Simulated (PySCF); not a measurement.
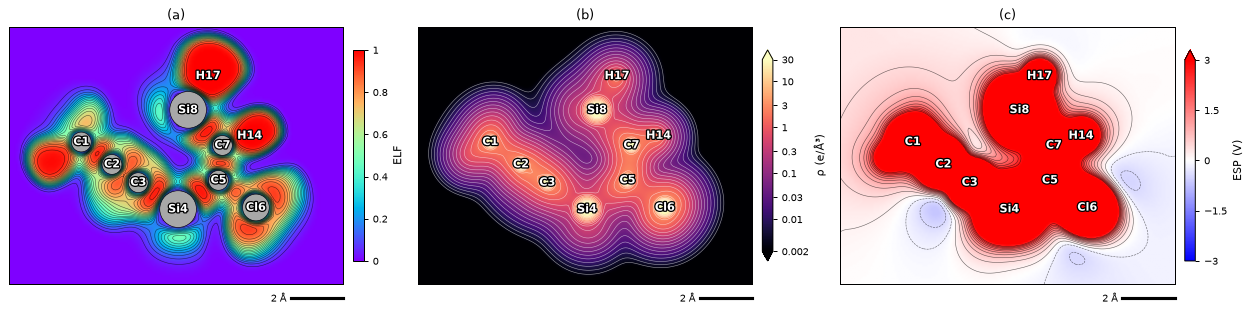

Figure 1: C5H9ClSi2 (SMILES CC#C[SiH2]/C(Cl)=C\[SiH3]). (a) electron localisation function; (b) electron density; (c) molecular electrostatic potential on the plane of atoms C7, Si8 and H17. Grey discs cover the atomic cores in the ELF map.

Geometry: PBE0-D3(BJ)/def2-SVP.

Theory: PySCF, PBE0/pcSseg-1, SCF density, gas phase, non-relativistic.

```yaml
atoms:
  - { symbol: C, position_ang: [2.4442, 1.9315, -0.3314] }
  - { symbol: C, position_ang: [1.7918, 0.6415, -0.4238] }
  - { symbol: C, position_ang: [1.2146, -0.4305, -0.4929] }
  - { symbol: Si, position_ang: [0.3156, -2.0111, -0.6072] }
  - { symbol: C, position_ang: [-1.4617, -1.8222, -0.0015] }
  - { symbol: Cl, position_ang: [-2.2843, -3.3696, -0.1725] }
  - { symbol: C, position_ang: [-2.1313, -0.7727, 0.4940] }
  - { symbol: Si, position_ang: [-1.5422, 0.9890, 0.8039] }
  - { symbol: H, position_ang: [3.3127, 1.9846, -1.0060] }
  - { symbol: H, position_ang: [2.7950, 2.1237, 0.6944] }
  - { symbol: H, position_ang: [1.7464, 2.7369, -0.6108] }
  - { symbol: H, position_ang: [0.2622, -2.4779, -2.0216] }
  - { symbol: H, position_ang: [0.9760, -3.0527, 0.2299] }
  - { symbol: H, position_ang: [-3.1804, -0.9555, 0.7660] }
  - { symbol: H, position_ang: [-1.1544, 1.6957, -0.4527] }
  - { symbol: H, position_ang: [-0.4213, 1.0563, 1.7865] }
  - { symbol: H, position_ang: [-2.7169, 1.7038, 1.3915] }
```

**What does the map show?**

The section cuts through C, Si, Cl and H sites.
C–C (1.22 Å): ρ is about 2.7 e/Å³ halfway; the ELF peaks at about 0.85 between the atoms (a short, multiple covalent bond).
C–Cl (1.76 Å): the density is about 1.4 e/Å³ at the midpoint; the ELF peaks at about 0.90 between the atoms (a covalent bond).
C–Si (1.82 Å): ρ is about 0.96 e/Å³ halfway; the ELF peaks at about 0.95 between the atoms: localised, covalent bonding.
C–H (1.10 Å): ρ at the midpoint is about 2 e/Å³; the ELF climbs to about 1 towards the hydrogen, as it does in any bond to H (a covalent bond by its length).
C–C (1.34 Å): ρ at the midpoint is about 2.2 e/Å³; the ELF peaks at about 0.90 between the atoms: a short, multiple covalent bond.
The ELF also peaks beside Cl6, away from the bonds: lone-pair regions.
Outside the dense part of the molecule the potential is most negative (−0.7 V) near C3.

Time and hardware: the PBE0/pcSseg-1 NMR shielding run behind this (17 atoms in its input) took 39 s on one thread of Arm Neoverse V2, with a peak memory of 1 GiB. The host was shared, so the time is rough.
